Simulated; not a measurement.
# How fast states decay through K2MgI2Cl2

A new crystal, K2MgI2Cl2: structure, gap and complex bands. It is built by putting I for part of the Cl in the K2MgCl4 structure of space group I4/mmm, with the volume rescaled by atomic radii. The parent structure comes from the Materials Project.

Program: an electronic-structure code. Level of theory: PBEsol DFT, plane waves, PAW files, in the first sound run; inputs show where later runs differ. Results are calculated unless marked as measured.

The structure was built from a prototype and need not be the compound's stable phase.

## 1. The structure

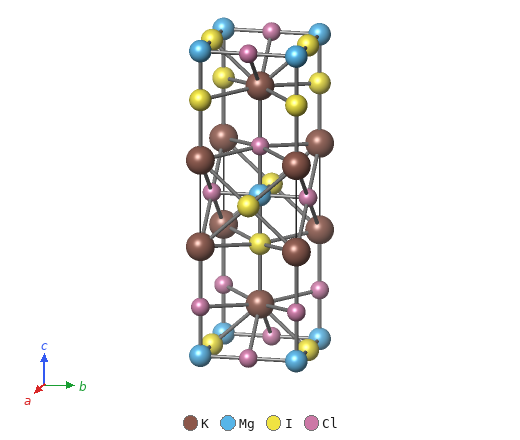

Start, viewed slightly off an axis; potassium brown, magnesium blue, iodine yellow, chlorine pink. This picture shows the conventional cell, with its axes. Some periodic images of atoms are drawn too.

## 2. Cell and atoms at rest

The substituted atoms don't fit the parent's cell, so cell and atoms relax together. A small smearing keeps the run stable in case the gap closes on the way.

input.yaml

```yaml
crystal:
  lattice:
    - [-2.5646971944, 2.5646971944, 8.1279179567]
    - [2.5646971944, -2.5646971944, 8.1279179567]
    - [2.5646971944, 2.5646971944, -8.1279179567]
  atoms:
    - { symbol: K, position: [0.6419403, 0.6419403, 0.0] }
    - { symbol: K, position: [0.3580597, 0.3580597, 0.0] }
    - { symbol: Mg, position: [0.0, 0.0, 0.0] }
    - { symbol: I, position: [0.83966911, 0.83966911, 0.0] }
    - { symbol: Cl, position: [0.16033089, 0.16033089, 0.0] }
    - { symbol: I, position: [0.5, 0.0, 0.5] }
    - { symbol: Cl, position: [0.0, 0.5, 0.5] }
kpoints:
  mp_grid: { grid: [6, 6, 6] }
scf:
  occupations: { method: gaussian, width: 0.03 }
hamiltonian:
  xc: pbesol
output:
  forces: true
  stress: true
relax:
  f_tol: 0.02
  max_steps: 60
  cell: {}
```

Started as:

```sh
> dft run input.yaml --threads 2 --pin off --max-ram 4096MiB --backend cpu --events-out ev --progress --plain --runs-dir out
```

Numbers of over 12 decimals in the logs are rounded to 6 here.

Output:

```text
basis.fft_grid_basis auto: the FFT boxes are laid along the combinations [[1, 0, 1], [0, 1, 1], [0, 0, 1]] of the cell's own vectors, 5.129, 5.129 and 8.900 Å long. The dense box has 36×36×60 points. Along the cell's own vectors, as sized, it would have 60×60×60, 2.78 times as many. Of the 4 symmetry operations that the crystal satisfies within crystal.symmetry.tolerance (time reversal apart; of a slab, those that ke [...]
Engine: dft, x86_64-unknown-linux-gnu
Pseudopotentials: kind: paw
Pseudopotential: K, paw, valence charge 9, recommended cutoff 420 eV (normal), K.paw
Pseudopotential: Mg, paw, valence charge 10, recommended cutoff 420 eV (normal), Mg.paw
Pseudopotential: I, paw, valence charge 17, recommended cutoff 420 eV (normal), I.paw
Pseudopotential: Cl, paw, valence charge 7, recommended cutoff 420 eV (normal), Cl.paw
Functional definition: PBEsol
  exchange = pbesol_x
  correlation = pbesol_c
Crystal: 7 atoms, lattice volume = 213.851 Å³
Basis set: ecut = 420 eV, 4179 PW (Γ), FFT grids on a1+a3, a2+a3, a3, exchange–correlation on 72×72×120 points (8 copies of the dense FFT grid, shifted against one another)
Bands: 46, of which v1, the nominal top of the filled ones, is band 38 counted from 1 (37 counted from 0)
Symmetry: 4 space group operations
Space group: Imm2 (ITA 44), of the structure as read, at distance tolerance 6.0e-5 Å
k-points: 46 of 216 (time reversal used)
Non-local potential: K, projectors of the file, l = 0: 3, l = 1: 2, l = 2: 2
Non-local potential: Mg, projectors of the file, l = 0: 3, l = 1: 2, l = 2: 1
Non-local potential: I, projectors of the file, l = 0: 2, l = 1: 2, l = 2: 2, l = 3: 2
Non-local potential: Cl, projectors of the file, l = 0: 2, l = 1: 2, l = 2: 2
PAW form: soft (Blöchl's): semilocal exchange-correlation on the pseudo side does not see the compensation charge
PAW frozen core: K, regenerated for the run's functional, and the local potential with it (the file was generated under x = pbe(κ = 0.804, μ = 0.219515), c = pbe(β = 0.066725))
PAW frozen core: Mg, regenerated for the run's functional, and the local potential with it (the file was generated under x = pbe(κ = 0.804, μ = 0.219515), c = pbe(β = 0.066725))
PAW frozen core: I, regenerated for the run's functional, and the local potential with it (the file was generated under x = pbe(κ = 0.804, μ = 0.219515), c = pbe(β = 0.066725))
PAW frozen core: Cl, regenerated for the run's functional, and the local potential with it (the file was generated under x = pbe(κ = 0.804, μ = 0.219515), c = pbe(β = 0.066725))
PAW one-centre angular grid: K, 110 points (default); XC on 64 Gauss nodes
PAW one-centre angular grid: Mg, 110 points (default); XC on 64 Gauss nodes
PAW one-centre angular grid: I, 590 points (default); XC on 64 Gauss nodes
PAW one-centre angular grid: Cl, 110 points (default); XC on 64 Gauss nodes
Initial density: superposition of atomic densities (neutral atoms: chi_scale 0, normalization atom), corrected by the library's trained network
Initial wavefunctions: pseudopotential atomic-orbital guess
Functional: x = pbesol(κ = 0.804, μ = 0.123457), c = pbesol(β = 0.046)
SCF iter   1: F=—  HF=-21940.503854 eV  |F-HF|=—  |Δ(HF+E_count)|=         —  Δρ=2.76e-3  dr2=1.84e-2  ethr=1.77e-3  ⟨swp⟩=13.6  Hψ=11946  notcnv=0  defer=3
preconditioner: auto → Resta (q_TF=auto, 2.296 Å⁻¹)  ε∞=2.7  [insulator: Δε(μ)=3.777 eV  Ē_g=12.792 eV  σ=0.030 eV  W_gap=1.00  n_scr=40 (ndim 8)  ℏωp=16.8 eV  f_vac=0.120  D(μ)=0.00/eV (n_scr^D=0)  ε∞_Penn≈2.7]
SCF iter   2: F=—  HF=-21940.498178 eV  |F-HF|=—  |Δ(HF+E_count)|=   5.68e-3  Δρ=1.26e-3  dr2=3.60e-3  ethr=2.43e-5  ⟨swp⟩=2.4  Hψ=3800  notcnv=0  defer=124
SCF iter   3: F=—  HF=-21940.497711 eV  |F-HF|=—  |Δ(HF+E_count)|=   4.67e-4  Δρ=3.34e-4  dr2=2.31e-4  ethr=4.74e-6  ⟨swp⟩=2.8  Hψ=3540  notcnv=0  defer=124
SCF iter   4: F=—  HF=-21940.497737 eV  |F-HF|=—  |Δ(HF+E_count)|=   2.57e-5  Δρ=1.25e-4  dr2=3.32e-5  ethr=3.05e-7  ⟨swp⟩=2.0  Hψ=3529  notcnv=0  defer=124
SCF iter   5: F=—  HF=-21940.497748 eV  |F-HF|=—  |Δ(HF+E_count)|=   1.14e-5  Δρ=2.38e-5  dr2=1.93e-6  ethr=4.37e-8  ⟨swp⟩=2.0  Hψ=2534  notcnv=0  defer=124
SCF iter   6: F=—  HF=-21940.497751 eV  |F-HF|=—  |Δ(HF+E_count)|=   2.33e-6  Δρ=7.74e-6  dr2=1.91e-7  ethr=2.54e-9  ⟨swp⟩=2.0  Hψ=3459  notcnv=0  defer=124
SCF iter   7: F=-21940.497751 eV  HF=-21940.497751 eV  |F-HF|=1.45e-8  |Δ(HF+E_count)|=   3.29e-7  Δρ=2.32e-6  dr2=2.03e-8  ethr=1.32e-10  ⟨swp⟩=5.0  Hψ=7381  notcnv=0
SCF 1 converged in 7 iterations: F = -21940.497751 eV  dr2 = 2.03e-8
  greatest PAW one-centre occupation: 1.000 electrons in one spin orbital (limit 2), on the Mg atom at site 2 (counted from 0), in its partial waves of l = 0
relax step   1: F+E_penalty+E_count = -21940.49775113 eV  Δ(F+E_penalty+E_count) = +0.000e0 eV  max|allowed force component| = 1.479e0 eV/Å  Δτ_max = 0.0000 Å  P = +3.489 GPa  Ω = 213.851 Å³  (7 SCF iters, dr2 threshold 1.00e-7 eV, accepted)
Crystal: 7 atoms, lattice volume = 227.373 Å³
Basis set: ecut = 420 eV, 4443 PW (Γ), FFT grids on a1+a3, a2+a3, a3, exchange–correlation on 72×72×120 points (8 copies of the dense FFT grid, shifted against one another)
Initial density: handed on by an earlier stage of this run
Initial wavefunctions: those handed on with the density
iter 1 solved again at ethr=8.07e-5 eV; its pass at ethr=3.10e-3 eV (dr2=6.14e-2 eV) is discarded
SCF iter   1: F=—  HF=-21940.999464 eV  |F-HF|=—  |Δ(HF+E_count)|=         —  Δρ=4.99e-3  dr2=6.23e-2  ethr=8.07e-5  ⟨swp⟩=3.4  Hψ=13959  notcnv=0
preconditioner: auto → Resta (q_TF=auto, 2.273 Å⁻¹)  ε∞=2.7  [insulator: Δε(μ)=3.773 eV  Ē_g=12.678 eV  σ=0.030 eV  W_gap=1.00  n_scr=40 (ndim 8)  ℏωp=16.3 eV  f_vac=0.127  D(μ)=0.00/eV (n_scr^D=0)  ε∞_Penn≈2.7]
SCF iter   2: F=—  HF=-21940.980615 eV  |F-HF|=—  |Δ(HF+E_count)|=   1.88e-2  Δρ=2.40e-3  dr2=1.34e-2  ethr=8.07e-5  ⟨swp⟩=3.4  Hψ=3749  notcnv=0
SCF iter   3: F=—  HF=-21940.976513 eV  |F-HF|=—  |Δ(HF+E_count)|=   4.10e-3  Δρ=4.03e-4  dr2=5.01e-4  ethr=1.76e-5  ⟨swp⟩=3.1  Hψ=3915  notcnv=0
SCF iter   4: F=—  HF=-21940.976571 eV  |F-HF|=—  |Δ(HF+E_count)|=   5.84e-5  Δρ=1.17e-4  dr2=3.81e-5  ethr=6.59e-7  ⟨swp⟩=2.0  Hψ=3358  notcnv=0
SCF iter   5: F=—  HF=-21940.976593 eV  |F-HF|=—  |Δ(HF+E_count)|=   2.22e-5  Δρ=4.13e-5  dr2=4.05e-6  ethr=5.02e-8  ⟨swp⟩=2.0  Hψ=3588  notcnv=0
SCF iter   6: F=-21940.976596 eV  HF=-21940.976595 eV  |F-HF|=5.78e-7  |Δ(HF+E_count)|=   2.05e-6  Δρ=8.78e-6  dr2=2.89e-7  ethr=9.21e-10  ⟨swp⟩=5.0  Hψ=7964  notcnv=0
SCF 2 converged in 6 iterations: F = -21940.976596 eV  dr2 = 2.89e-7
[...]
SCF iter   2: F=—  HF=-21941.136383 eV  |F-HF|=—  |Δ(HF+E_count)|=   2.14e-2  Δρ=2.41e-3  dr2=1.05e-2  ethr=9.47e-5  ⟨swp⟩=3.9  Hψ=4130  notcnv=0
SCF iter   3: F=—  HF=-21941.133887 eV  |F-HF|=—  |Δ(HF+E_count)|=   2.50e-3  Δρ=6.03e-4  dr2=6.80e-4  ethr=1.38e-5  ⟨swp⟩=2.8  Hψ=3789  notcnv=0
SCF iter   4: F=—  HF=-21941.133975 eV  |F-HF|=—  |Δ(HF+E_count)|=   8.75e-5  Δρ=1.33e-4  dr2=5.05e-5  ethr=8.95e-7  ⟨swp⟩=2.0  Hψ=3647  notcnv=0
SCF iter   5: F=—  HF=-21941.133984 eV  |F-HF|=—  |Δ(HF+E_count)|=   9.88e-6  Δρ=4.16e-5  dr2=4.36e-6  ethr=6.64e-8  ⟨swp⟩=2.0  Hψ=3818  notcnv=0
SCF iter   6: F=-21941.133988 eV  HF=-21941.133988 eV  |F-HF|=2.35e-7  |Δ(HF+E_count)|=   3.50e-6  Δρ=8.47e-6  dr2=2.33e-7  ethr=9.21e-10  ⟨swp⟩=5.0  Hψ=7593  notcnv=0
SCF 3 converged in 6 iterations: F = -21941.133988 eV  dr2 = 2.33e-7
relax step   3: F+E_penalty+E_count = -21941.13398814 eV  Δ(F+E_penalty+E_count) = -1.574e-1 eV  max|allowed force component| = 4.123e-1 eV/Å  Δτ_max = 0.0902 Å  P = +0.169 GPa  Ω = 235.049 Å³  energy of the carried Pulay correction = -1.176e-3 eV  (6 SCF iters, dr2 threshold 7.00e-7 eV, accepted)
[... from here on, the SCF cycles and remarks between the steps are left out ...]
relax step   4: F+E_penalty+E_count = -21941.18671556 eV  Δ(F+E_penalty+E_count) = -5.273e-2 eV  max|allowed force component| = 4.130e-1 eV/Å  Δτ_max = 0.1380 Å  P = +0.212 GPa  Ω = 237.248 Å³  energy of the carried Pulay correction = -1.291e-3 eV  (6 SCF iters, dr2 threshold 7.00e-7 eV, accepted)
relax step   5: F+E_penalty+E_count = -21941.17634483 eV  Δ(F+E_penalty+E_count) = +1.037e-2 eV  max|allowed force component| = 1.830e-1 eV/Å  Δτ_max = 0.1204 Å  P = -0.068 GPa  Ω = 235.725 Å³  energy of the carried Pulay correction = -1.211e-3 eV  (6 SCF iters, dr2 threshold 7.00e-7 eV, rejected (line search))
relax step   6: F+E_penalty+E_count = -21941.20486581 eV  Δ(F+E_penalty+E_count) = -1.815e-2 eV  max|allowed force component| = 3.851e-2 eV/Å  Δτ_max = 0.0560 Å  P = -0.027 GPa  Ω = 236.738 Å³  energy of the carried Pulay correction = -1.265e-3 eV  (10 SCF iters, accepted)
relax step   7: F+E_penalty+E_count = -21941.20598631 eV  Δ(F+E_penalty+E_count) = -1.120e-3 eV  max|allowed force component| = 1.245e-2 eV/Å  Δτ_max = 0.0102 Å  P = -0.016 GPa  Ω = 236.665 Å³  energy of the carried Pulay correction = -1.261e-3 eV  (5 SCF iters, dr2 threshold 9.27e-8 eV, accepted)
relax step   8: F+E_penalty+E_count = -21941.20639552 eV  Δ(F+E_penalty+E_count) = -4.092e-4 eV  max|allowed force component| = 1.001e-2 eV/Å  Δτ_max = 0.0088 Å  P = +0.020 GPa  Ω = 236.384 Å³  energy of the carried Pulay correction = -1.246e-3 eV  (6 SCF iters, dr2 threshold 1.14e-8 eV, accepted)
relax step   9: F+E_penalty+E_count = -21941.20851443 eV  Δ(F+E_penalty+E_count) = -2.119e-3 eV  max|allowed force component| = 9.870e-3 eV/Å  Δτ_max = 0.0000 Å  P = +0.035 GPa  Ω = 236.384 Å³  stress off target by 6.83e-2 GPa  SCF on the basis re-selected at this cell (its energy is not comparable with the rows above)  (8 SCF iters)
relax step  10: F+E_penalty+E_count = -21941.20860771 eV  Δ(F+E_penalty+E_count) = -9.327e-5 eV  max|allowed force component| = 2.203e-3 eV/Å  Δτ_max = 0.0027 Å  P = +0.005 GPa  Ω = 236.708 Å³  energy of the carried Pulay correction = -1.688e-5 eV  (5 SCF iters, dr2 threshold 1.17e-8 eV, accepted)
iter 1 solved again at ethr=5.87e-7 eV; its pass at ethr=3.10e-3 eV (dr2=4.46e-4 eV) is discarded
SCF iter   1: F=—  HF=-21941.208197 eV  |F-HF|=—  |Δ(HF+E_count)|=         —  Δρ=7.25e-5  dr2=2.78e-7  ethr=5.87e-7  ⟨swp⟩=3.6  Hψ=17364  notcnv=0
eigensolver tolerance schedule: the retry pair's looser diagonalisation over-reported the residual by 1602.17 of it (diagonalisation noise at 0.44 of the residual, at the tolerance the schedule requests for it); recorded, not acted on — ethr = c·dr2/N_el stays at c = 1.0e-1
preconditioner: auto → Resta (q_TF=auto, 2.258 Å⁻¹)  ε∞=2.6  [insulator: Δε(μ)=3.541 eV  Ē_g=12.593 eV  σ=0.030 eV  W_gap=1.00  n_scr=52 (ndim 8)  ℏωp=16.0 eV  f_vac=0.129  D(μ)=0.00/eV (n_scr^D=0)  ε∞_Penn≈2.6]
SCF iter   2: F=—  HF=-21941.208530 eV  |F-HF|=—  |Δ(HF+E_count)|=   3.33e-4  Δρ=3.65e-5  dr2=6.94e-8  ethr=3.66e-10  ⟨swp⟩=2.9  Hψ=4234  notcnv=0
SCF iter   3: F=—  HF=-21941.208626 eV  |F-HF|=—  |Δ(HF+E_count)|=   9.63e-5  Δρ=3.67e-6  dr2=3.17e-9  ethr=9.13e-11  ⟨swp⟩=2.0  Hψ=3105  notcnv=0
SCF iter   4: F=—  HF=-21941.208627 eV  |F-HF|=—  |Δ(HF+E_count)|=   9.12e-7  Δρ=3.42e-7  dr2=2.15e-10  ethr=4.17e-12  ⟨swp⟩=2.0  Hψ=3816  notcnv=0
SCF iter   5: F=-21941.208627 eV  HF=-21941.208627 eV  |F-HF|=9.46e-11  |Δ(HF+E_count)|=   3.60e-9  Δρ=6.94e-8  dr2=2.76e-11  ethr=1.00e-12  ⟨swp⟩=5.0  Hψ=7419  notcnv=0
SCF 11 converged in 5 iterations: F = -21941.208627 eV  dr2 = 2.76e-11
relax step  11: F+E_penalty+E_count = -21941.20862713 eV  Δ(F+E_penalty+E_count) = -1.943e-5 eV  max|allowed force component| = 2.194e-3 eV/Å  Δτ_max = 0.0000 Å  P = +0.005 GPa  Ω = 236.708 Å³  stress off target by 8.45e-3 GPa  SCF on the basis re-selected at this cell (its energy is not comparable with the rows above)  (5 SCF iters)
basis re-selected at this cell: Δ(F+E_penalty+E_count) = -1.943e-5 eV, ΔP = -0.000 GPa vs the last step (what re-selecting the basis moved, of the pressure what is left beyond the Pulay correction that the steps carried, after the strain that the cell walked since its last selection, with what the two solves' SCF thresholds leave and, on support functions, any second-order correction that the steps lacked; it is no m [...]
SCF converged after 5 iterations
Free energy (F): -21941.208627 eV
Harris-Foulkes:  -21941.208627 eV  (|F-HF|=9.46e-11)
Internal energy: -21941.208627 eV  (E = F + TS)
E sigma→0 (E₀):  -21941.208627 eV
Fermi energy:    4.552899 eV
--- Per-component energies (eV) ---
  E_band       = -1439.022456
  E_kinetic    = 1285.206479
  E_local      = -8429.599662  (includes V_loc(G=0)·N_el)
  E_nonlocal   = 4.303515
  E_hartree    = 3742.007656
  E_xc         = -762.693495
  E_vxc        = -865.170792  (∫ρ·V_xc dr)
  E_paw        = -12563.554992  (= ΣΔE_a)
  E_vpaw       = -917.777719  (= ΣTr[D̂ρ^β])
  E_aug_tail   = 0.000222  (compensation charges beyond the density's cutoff)
  E_ewald      = -5218.134131
  E_core_change = 1.255781  (= ΣΔE_core)
  E_smearing   = -0.000000  (= −TS)
  E_closure    = -0.000000  (closes the sum)
  Σ components = -21941.208627   (vs F -21941.208627, Δ=0.00e0)
--- Forces (eV/Å), atoms counted from 1 ---
  atom   1  K     -0.00000000     0.00000000     0.00169155
  atom   2  K      0.00000000    -0.00000000     0.00092112
  atom   3  Mg    -0.00000000     0.00000000     0.00171597
  atom   4  I      0.00000000    -0.00000000     0.00020157
  atom   5  Cl    -0.00000000     0.00000000    -0.00069294
  atom   6  I     -0.00000000     0.00000000    -0.00219377
  atom   7  Cl     0.00000000    -0.00000000    -0.00164424
  max |Σ_I F_I| component: 7.44e-7 eV/Å
--- Stress (GPa, compression-positive) ---
       -0.001540      -0.000000       0.000000
       -0.000000       0.008446      -0.000000
        0.000000      -0.000000       0.006964
  P = ⅓ Tr σ = 0.0046 GPa (0.046 kbar)
--- Relaxed structure (9 steps of the walk, 8 accepted, 2 SCFs on fresh bases) ---
  F+E_penalty+E_count = -21941.20862713 eV   max|allowed force component| = 2.194e-3 eV/Å   (the final SCF, on the basis selected at the relaxed cell)
  cell:  # Å, volume = 236.7084 Å³
    - [-2.461955, 2.830706, 8.491391]
    - [2.461955, -2.830706, 8.491391]
    - [2.461955, 2.830706, -8.491391]
  atoms:
    - { symbol: K, position: [0.637026, 0.637026, -9.619916895074115e-19] }
    - { symbol: K, position: [0.342023, 0.342023, -7.587540891249054e-18] }
    - { symbol: Mg, position: [0.017674, 0.017674, 9.372852732906389e-18] }
    - { symbol: I, position: [0.835600, 0.835600, 0] }
    - { symbol: Cl, position: [0.159610, 0.159610, 0] }
    - { symbol: I, position: [0.495587, -0.00441346, 0.5] }
    - { symbol: Cl, position: [0.012481, 0.512481, 0.500000] }
```

Wall time 2 min (2 threads of Intel Xeon Platinum 8488C (Sapphire Rapids), shared host); peak memory 0.73 GiB.

The steps of the relaxation:

| step | energy less that of the first step (eV) | largest force component (eV/Å) | pressure (GPa) | volume (Å³) |
| --- | --- | --- | --- | --- |
| 1 | 0.0000 | 1.4790 | 3.49 | 213.85 |
| 2 | -0.4788 | 0.6705 | 0.95 | 227.37 |
| 3 | -0.6362 | 0.4123 | 0.17 | 235.05 |
| 4 | -0.6890 | 0.4130 | 0.21 | 237.25 |
| 5 | -0.6786 | 0.1830 | -0.07 | 235.73 |
| 6 | -0.7071 | 0.0385 | -0.03 | 236.74 |
| 7 | -0.7082 | 0.0124 | -0.02 | 236.67 |
| 8 | -0.7086 | 0.0100 | 0.02 | 236.38 |
| 9* | -0.7108 | 0.0099 | 0.03 | 236.38 |
| 10 | -0.7109 | 0.0022 | 0.00 | 236.71 |
| 11* | -0.7109 | 0.0022 | 0.00 | 236.71 |

Relaxation steps marked * repeat the geometry before them on a plane-wave basis chosen anew for their cell, so energy and pressure can jump there. Relaxation step 5 was tried and not accepted.

The run keeps the 4 symmetry operations that it works with, so distortions that break them were not tested.

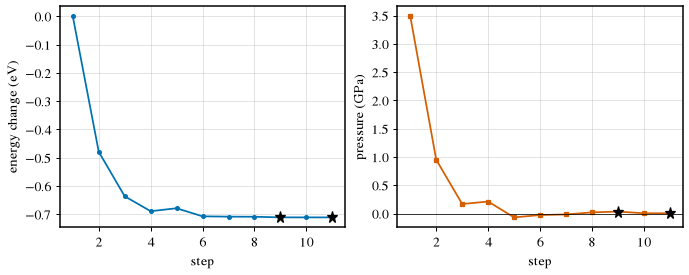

Energy and pressure along the relaxation. Stars mark steps on a basis chosen anew.

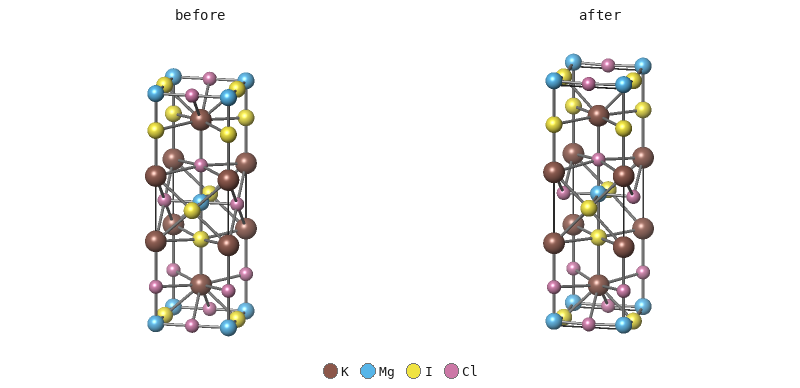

The structure before and after the relaxation, drawn at the same scale.

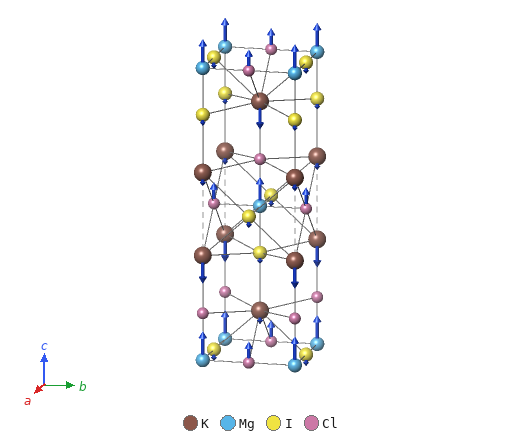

Displacements in the relaxation, exaggerated, measured against the changing cell; the longest in the cell stands for 0.30 Å. Some periodic images of atoms are drawn too.

| conventional cell, symmetrised | before | after | change |
| --- | --- | --- | --- |
| a (Å) | 5.129 | 4.924 | -4.0 % |
| b (Å) | 5.129 | 5.661 | +10.4 % |
| c (Å) | 16.256 | 16.983 | +4.5 % |
| volume (Å³/atom) | 30.55 | 33.82 | +10.7 % |

The atoms that moved most (Å, as changes of fractional coordinates times the final cell):

| atom | dx | dy | dz | length |
| --- | --- | --- | --- | --- |
| Mg3 | 0.000 | 0.000 | 0.300 | 0.300 |
| K2 | 0.000 | 0.000 | -0.272 | 0.272 |
| Cl7 | 0.000 | 0.000 | 0.212 | 0.212 |
| K1 | 0.000 | 0.000 | -0.083 | 0.083 |
| I6 | 0.000 | 0.000 | -0.075 | 0.075 |
| I4 | 0.000 | 0.000 | -0.069 | 0.069 |
| Cl5 | 0.000 | 0.000 | -0.012 | 0.012 |

Numbers from this step:

- free energy: -21941.2086 eV
- Fermi energy: 4.553 eV
- pressure: 0.004623 GPa

The largest force component on a free atom ends at 0.0022 eV/Å.

(Continued in part 2 of 2.)

[Logs are printed without paths, hosts, clocks, repeated set-up lines and the standing remarks that a program may print on its own settings, such as how far it seeks lower states.]

[Hosts, paths, dates, database ids (printed as entryN), source tags and the programs' standing remarks are cut or masked in the printed files.]

[New means built here by substitution; the compound itself may be known and measured.]
